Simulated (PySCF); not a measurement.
**What a change does: excited-state calculation on C2H8N2**

System: C2H8N2 (Ethylenediamine).
Method of run 1: TDDFT PBE0/aug-cc-pVDZ, vertical, gas phase, core orbitals frozen in the response (PySCF 2.14.0).

The geometry comes from this level: PBE0-D3(BJ)/def2-SVP. Text and figures count atoms from 1; the logs count them from 0 in places.

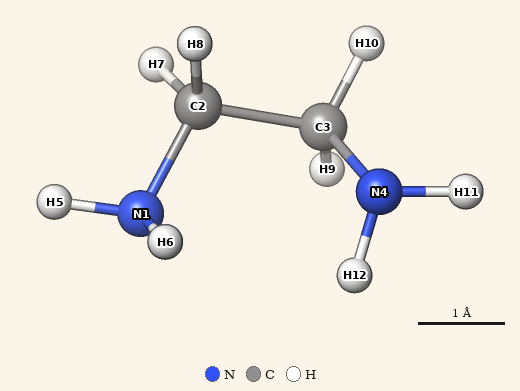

**Figure 1.** The structure as given in the input (ball-and-stick view, seen at a tilt; atoms are numbered from 1 in the order of the input).

The input, run 1:
```
{"job": {"kind": "uv", "xc": "PBE0", "basis": "aug-cc-pVDZ"}, "charge": 0, "multiplicity": 1}
N      1.040342    -0.931959     0.783380
C      0.639355     0.453130     0.610560
C     -0.774613     0.528665     0.056450
N     -0.877494    -0.236190    -1.173867
H      1.904059    -0.989814     1.317249
H      1.252262    -1.329317    -0.130729
H      0.658797     0.952939     1.593211
H      1.309002     1.031836    -0.060162
H     -1.479276     0.197555     0.848153
H     -1.010064     1.583693    -0.161064
H     -1.752360    -0.032210    -1.650414
H     -0.910016    -1.228328    -0.944522
```

The first line tells a small driver script what to run in PySCF; the rest is the geometry in Å.

Hardware: 1 CPU thread, shared host.

Output (run 1):
```
coarse grid: 9256 points
cycle   1  E = -190.2723397286  dE =  2.678e-01  |g| = 4.293e-01  |ddm| = 6.930e+00
cycle   2  E = -190.2406610000  dE =  3.168e-02  |g| = 5.795e-01  |ddm| = 1.582e+00
cycle   3  E = -190.3177615775  dE = -7.710e-02  |g| = 3.746e-02  |ddm| = 9.099e-01
cycle   4  E = -190.3180533097  dE = -2.917e-04  |g| = 1.185e-02  |ddm| = 7.307e-02
cycle   5  E = -190.3180828052  dE = -2.950e-05  |g| = 4.833e-03  |ddm| = 3.196e-02
cycle   6  E = -190.3180883283  dE = -5.523e-06  |g| = 6.281e-04  |ddm| = 9.186e-03
final grid: 87376 points
cycle   7  E = -190.3243463630  dE = -2.813e-05  |g| = 8.331e-03  |ddm| = 1.248e-01
cycle   8  E = -190.3243349646  dE =  1.140e-05  |g| = 1.093e-02  |ddm| = 3.646e-02
cycle   9  E = -190.3243635898  dE = -2.863e-05  |g| = 5.851e-04  |ddm| = 1.864e-02
cycle  10  E = -190.3243636590  dE = -6.918e-08  |g| = 2.346e-04  |ddm| = 1.285e-03
cycle  11  E = -190.3243636708  dE = -1.182e-08  |g| = 4.299e-05  |ddm| = 4.250e-04
cycle  12  E = -190.3243636713  dE = -4.852e-10  |g| = 7.452e-06  |ddm| = 9.896e-05
converged SCF energy = -190.3243636713

Static polarisability (au): isotropic 47.582, principal 44.645 47.219 50.882

Singlet excitations
state   eV       nm        f      main configurations
  1   5.4317    228.3   0.00026   H->L 0.94
  2   5.8245    212.9   0.01801   H->L+1 0.51, H-1->L 0.46
  3   6.0770    204.0   0.01078   H->L+2 0.96
  4   6.2593    198.1   0.03596   H-1->L 0.48, H->L+1 0.46
  5   6.4077    193.5   0.04705   H->L+3 0.92
  6   6.6103    187.6   0.00004   H-1->L+1 0.83, H->L+4 0.08
  7   6.6406    186.7   0.03939   H-1->L+2 0.82
  8   6.8816    180.2   0.02030   H->L+4 0.36, H-1->L+3 0.35, H->L+5 0.17
  9   7.0101    176.9   0.00593   H->L+5 0.58, H->L+4 0.29, H-1->L+2 0.11
 10   7.0470    175.9   0.00823   H-1->L+3 0.61, H->L+4 0.21, H->L+5 0.11

Triplet excitations (Tamm-Dancoff, eV): 5.2536 5.6085 6.0053 6.1352
```

The input of run 2 differs as follows (lines with − go, lines with + come):
```diff
-"basis": "aug-cc-pVDZ"
+"basis": "def2-TZVPD"
```

How does run 2 compare with run 1?

The total energy of run 2 is 28.7 kcal/mol lower, which measures the change of settings and not a stability. The LUMO goes from −0.12 to 0.35 eV. The lowest excitation goes from 5.43 to 5.78 eV. The strongest computed line goes from 6.41 to 7.23 eV (the strongest in each run, whichever transition that is). The number of SCF iterations is the same. The basis functions go from 164 to 220.

Output (run 2):
```
coarse grid: 9256 points
cycle   1  E = -190.3363167294  dE =  2.446e-01  |g| = 4.440e-01  |ddm| = 2.642e+00
cycle   2  E = -190.3030587074  dE =  3.326e-02  |g| = 6.046e-01  |ddm| = 2.241e+00
cycle   3  E = -190.3832073058  dE = -8.015e-02  |g| = 3.936e-02  |ddm| = 1.214e+00
cycle   4  E = -190.3834846160  dE = -2.773e-04  |g| = 1.459e-02  |ddm| = 6.360e-02
cycle   5  E = -190.3835272421  dE = -4.263e-05  |g| = 5.517e-03  |ddm| = 1.755e-02
cycle   6  E = -190.3835340774  dE = -6.835e-06  |g| = 7.140e-04  |ddm| = 5.682e-03
final grid: 87376 points
cycle   7  E = -190.3700826718  dE = -5.931e-05  |g| = 8.284e-03  |ddm| = 1.882e-01
cycle   8  E = -190.3700723283  dE =  1.034e-05  |g| = 1.071e-02  |ddm| = 3.414e-02
cycle   9  E = -190.3700983342  dE = -2.601e-05  |g| = 6.534e-04  |ddm| = 1.624e-02
cycle  10  E = -190.3700984088  dE = -7.460e-08  |g| = 2.923e-04  |ddm| = 1.389e-03
cycle  11  E = -190.3700984263  dE = -1.752e-08  |g| = 6.084e-05  |ddm| = 3.398e-04
cycle  12  E = -190.3700984272  dE = -8.465e-10  |g| = 8.824e-06  |ddm| = 9.935e-05
converged SCF energy = -190.3700984272

Static polarisability (au): isotropic 47.165, principal 43.846 47.006 50.644

Singlet excitations
state   eV       nm        f      main configurations
  1   5.7823    214.4   0.00045   H->L 0.94
  2   6.1943    200.2   0.02077   H-1->L 0.54, H->L+1 0.43
  3   6.5377    189.6   0.01389   H->L+2 0.96
  4   6.7111    184.7   0.03588   H->L+1 0.56, H-1->L 0.41
  5   7.0854    175.0   0.00018   H-1->L+1 0.91
  6   7.1035    174.5   0.01891   H-1->L+2 0.89
  7   7.2327    171.4   0.12232   H->L+3 0.95
  8   7.6209    162.7   0.02805   H->L+5 0.65, H-1->L+3 0.26
  9   7.7779    159.4   0.00388   H->L+4 0.90
 10   7.8658    157.6   0.01246   H-1->L+3 0.71, H->L+5 0.26

Triplet excitations (Tamm-Dancoff, eV): 5.5512 5.9094 6.4238 6.5669
```

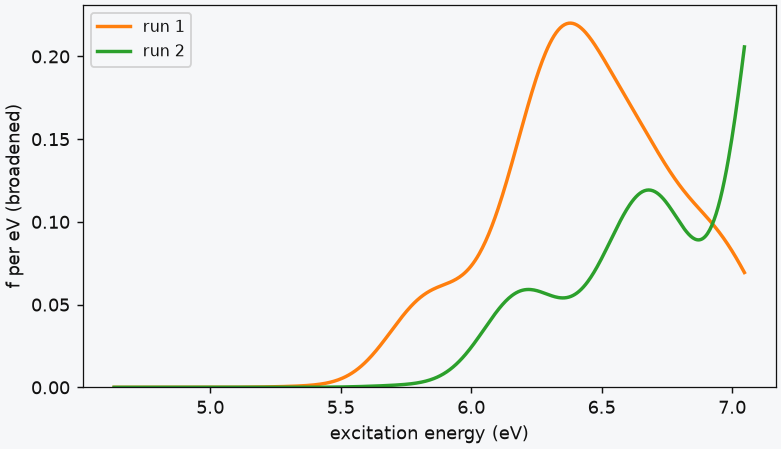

**Figure 2.** Absorption of the two runs from their computed states, each broadened by a Gaussian of 0.35 eV full width; the range ends where the shorter list of states ends.

The two runs side by side:

| quantity | run 1 | run 2 |
| --- | --- | --- |
| outcome | converged | converged |
| total energy (hartree) | −190.324364 | −190.370098 |
| HOMO (eV) | −6.67 | −6.69 |
| LUMO (eV) | −0.12 | 0.35 |
| dipole moment (D) | 0.31 | 0.30 |
| lowest excitation (eV) | 5.43 | 5.78 |
| SCF iterations | 12 | 12 |
| strongest computed line (eV) | 6.41 | 7.23 |
| basis functions | 164 | 220 |
| wall time (shared host) | 11 s | 16 s |
